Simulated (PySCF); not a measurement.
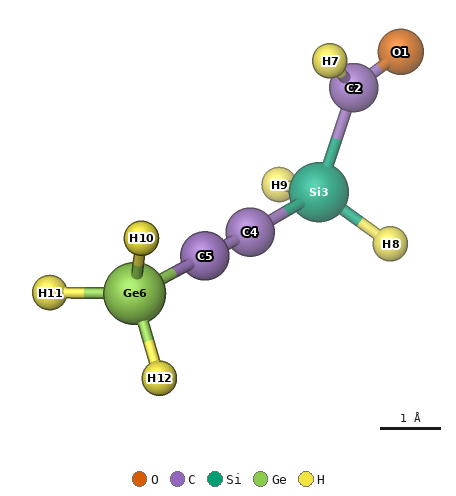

Figure 1. The input geometry of run 1 (ball-and-stick view, seen at a tilt; atoms are numbered from 1 in the order of the input). Sticks mark near contacts.

## C3H6GeOSi: one change and its effect

System: C3H6GeOSi.
Method of run 1: TDDFT LDA/def2-SVPD, vertical, gas phase, core orbitals frozen in the response (PySCF 2.14.0).

The geometry comes from this level: PBE0-D3(BJ)/def2-SVP. Text and figures count atoms from 1; the logs count them from 0 in places.

**The input, run 1**
```
{"job": {"kind": "uv", "xc": "LDA", "basis": "def2-SVPD", "ip": true}, "charge": 0, "multiplicity": 1}
O     -3.854208     1.166424     0.227849
C     -2.662519     1.018960     0.319473
Si    -1.814362    -0.510972    -0.510197
C     -0.005852    -0.430747    -0.240303
C      1.195565    -0.323229    -0.030358
Ge     3.068121    -0.157039     0.280658
H     -2.034248     1.763063     0.884714
H     -2.130254    -0.478386    -1.966296
H     -2.386728    -1.741991     0.105275
H      3.346522     1.254049     0.816222
H      3.487160    -1.213322     1.311639
H      3.802839    -0.380127    -1.047697
```

The first line tells a small driver script what to run in PySCF; the rest is the geometry in Å.

Launched with:
```bash
OMP_NUM_THREADS=1 python <driver script> task.json out
```

Hardware: 1 CPU thread, shared host.

**Output (run 1)**
```
coarse grid: 49384 points
cycle   1  E = -2552.9702457975  dE = -1.035e-01  |g| = 9.638e-01  |ddm| = 7.074e+00
cycle   2  E = -2551.8021008561  dE =  1.168e+00  |g| = 2.446e+00  |ddm| = 3.462e+00
cycle   3  E = -2553.0701696691  dE = -1.268e+00  |g| = 5.719e-01  |ddm| = 2.651e+00
cycle   4  E = -2553.1316743807  dE = -6.150e-02  |g| = 1.232e-01  |ddm| = 6.825e-01
cycle   5  E = -2553.1286759318  dE =  2.998e-03  |g| = 1.609e-01  |ddm| = 3.410e-01
cycle   6  E = -2553.1353048359  dE = -6.629e-03  |g| = 3.525e-02  |ddm| = 2.238e-01
cycle   7  E = -2553.1356612351  dE = -3.564e-04  |g| = 8.730e-03  |ddm| = 5.244e-02
cycle   8  E = -2553.1356814354  dE = -2.020e-05  |g| = 1.884e-03  |ddm| = 1.791e-02
cycle   9  E = -2553.1356821539  dE = -7.184e-07  |g| = 6.261e-04  |ddm| = 4.006e-03
final grid: 102032 points
cycle  10  E = -2553.1356553164  dE =  3.368e-07  |g| = 1.342e-03  |ddm| = 6.340e-03
cycle  11  E = -2553.1356527881  dE =  2.528e-06  |g| = 3.614e-03  |ddm| = 5.847e-03
cycle  12  E = -2553.1356556549  dE = -2.867e-06  |g| = 7.197e-04  |ddm| = 3.794e-03
cycle  13  E = -2553.1356557863  dE = -1.314e-07  |g| = 1.021e-04  |ddm| = 8.466e-04
cycle  14  E = -2553.1356557890  dE = -2.737e-09  |g| = 2.294e-05  |ddm| = 1.363e-04
cycle  15  E = -2553.1356557891  dE = -1.360e-10  |g| = 4.549e-06  |ddm| = 4.168e-05
converged SCF energy = -2553.1356557891

Static polarisability (au): isotropic 108.184, principal 76.781 91.484 156.288

Singlet excitations
state   eV       nm        f      main configurations
  1   2.9425    421.4   0.00060   H->L 1.00
  2   4.0269    307.9   0.00784   H-1->L 0.99
  3   4.1922    295.7   0.00012   H-2->L 0.96
  4   4.2868    289.2   0.00941   H->L+2 0.86, H->L+1 0.10
  5   4.3107    287.6   0.09339   H->L+1 0.86, H->L+2 0.10
  6   5.1838    239.2   0.00088   H->L+3 1.00
  7   5.4640    226.9   0.00021   H-1->L+1 0.94
  8   5.6754    218.5   0.00199   H->L+4 0.93
  9   5.7205    216.7   0.00840   H-3->L 0.71, H-5->L 0.22
 10   5.7678    215.0   0.00015   H-4->L 1.00

Triplet excitations (Tamm-Dancoff, eV): 2.3852 3.9141 3.9669 4.1401
Vertical ionisation energy (delta-SCF) = 8.9234 eV
Vertical electron affinity (delta-SCF) = 0.4833 eV
```

For run 2 the input was changed thus:
```diff
-"xc": "LDA"
+"xc": "HF"
```

What does this change do to the results?

The total energies belong to different methods, so their difference says nothing on which is more stable or more accurate. The HOMO goes from −5.93 to −10.64 eV. The LUMO goes from −3.29 to 1.79 eV. The dipole moment goes from 2.83 to 3.57 D. The lowest excitation goes from 2.94 to 3.59 eV. The strongest computed line goes from 4.31 to 8.79 eV (the strongest in each run, whichever transition that is). The method changes from LDA to HF. Exact exchange removes part of the self-interaction error of semilocal functionals, which pushes filled and empty levels apart. The SCF takes 12 iterations against 15.

**Output (run 2)**
```
final grid: 102032 points
cycle   1  E = -2555.5334090494  dE = -5.417e-02  |g| = 7.430e-01  |ddm| = 4.698e+00
cycle   2  E = -2555.6268609223  dE = -9.345e-02  |g| = 5.917e-01  |ddm| = 2.271e+00
cycle   3  E = -2555.6921132573  dE = -6.525e-02  |g| = 8.169e-02  |ddm| = 7.229e-01
cycle   4  E = -2555.6952532756  dE = -3.140e-03  |g| = 3.236e-02  |ddm| = 5.521e-01
cycle   5  E = -2555.6956050001  dE = -3.517e-04  |g| = 1.153e-02  |ddm| = 1.653e-01
cycle   6  E = -2555.6956705132  dE = -6.551e-05  |g| = 6.103e-03  |ddm| = 3.682e-02
cycle   7  E = -2555.6956918564  dE = -2.134e-05  |g| = 2.815e-03  |ddm| = 1.750e-02
cycle   8  E = -2555.6956961583  dE = -4.302e-06  |g| = 8.016e-04  |ddm| = 1.154e-02
cycle   9  E = -2555.6956965396  dE = -3.814e-07  |g| = 2.332e-04  |ddm| = 3.116e-03
cycle  10  E = -2555.6956965740  dE = -3.438e-08  |g| = 5.293e-05  |ddm| = 8.324e-04
cycle  11  E = -2555.6956965761  dE = -2.127e-09  |g| = 1.416e-05  |ddm| = 2.353e-04
cycle  12  E = -2555.6956965763  dE = -2.219e-10  |g| = 7.185e-06  |ddm| = 6.709e-05
converged SCF energy = -2555.6956965763

Static polarisability (au): isotropic 91.632, principal 69.326 78.046 127.525

Singlet excitations
state   eV       nm        f      main configurations
  1   3.5897    345.4   0.00057   H->L+1 0.46, H-2->L+1 0.18, H->L+4 0.11
  2   5.1241    242.0   0.00001   H-1->L+2 0.19, H-1->L+3 0.18, H-2->L+1 0.09
  3   5.6212    220.6   0.00034   H-1->L+1 0.18, H-1->L+4 0.18, H-2->L+3 0.09
  4   5.6259    220.4   0.00012   H-1->L+2 0.15, H-1->L+3 0.14, H-2->L+1 0.12
  5   8.0881    153.3   0.33215   H->L+2 0.43, H->L+6 0.15, H->L 0.13
  6   8.2596    150.1   0.01402   H->L 0.31, H-2->L 0.19, H->L+3 0.10
  7   8.2872    149.6   0.00263   H-1->L 0.66, H-1->L+3 0.12
  8   8.4702    146.4   0.65761   H-1->L+1 0.34, H->L+3 0.13, H->L+6 0.10
  9   8.5506    145.0   0.00150   H-9->L+1 0.25, H->L+1 0.17, H-2->L+4 0.13
 10   8.7864    141.1   0.83733   H-2->L+2 0.18, H-1->L+1 0.14, H-7->L+1 0.10

Triplet excitations (Tamm-Dancoff, eV): 2.8800 3.9204 4.7242 4.7262
Vertical ionisation energy (delta-SCF) = 8.5059 eV
```

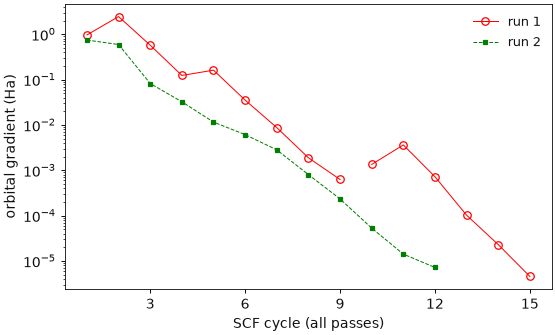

Figure 2. Convergence of the two runs: orbital gradient against the SCF cycle. A break in a curve parts two SCF passes (coarse and final grid). Run 1 takes 15 cycles in all, and run 2 takes 12.

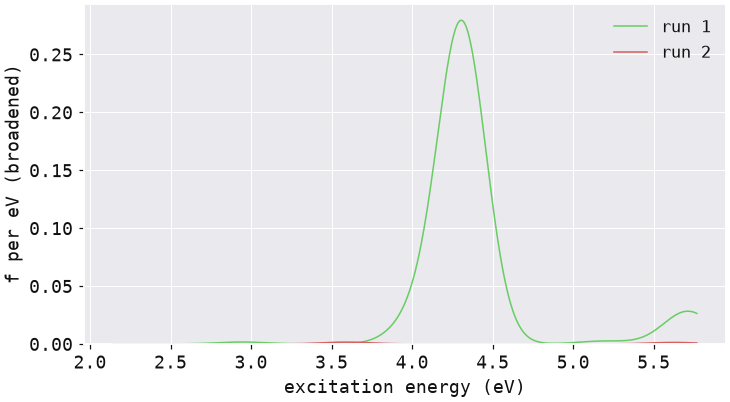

Figure 3. Absorption of the two runs from their computed states, each broadened by a Gaussian of 0.35 eV full width; the range ends where the shorter list of states ends.

**The two runs side by side**

```csv
quantity,run 1,run 2
outcome,converged,converged
total energy (hartree),−2553.135656,−2555.695697
HOMO (eV),−5.93,−10.64
LUMO (eV),−3.29,1.79
dipole moment (D),2.83,3.57
lowest excitation (eV),2.94,3.59
SCF iterations,15,12
strongest computed line (eV),4.31,8.79
basis functions,193,193
wall time (shared host),99 s,68 s
```

For both runs: Spin–orbit coupling is left out, which matters for the heavy atoms.

Hardware for the timed runs behind this: one thread of Intel Xeon Platinum 8259CL. The machines were shared with other jobs.
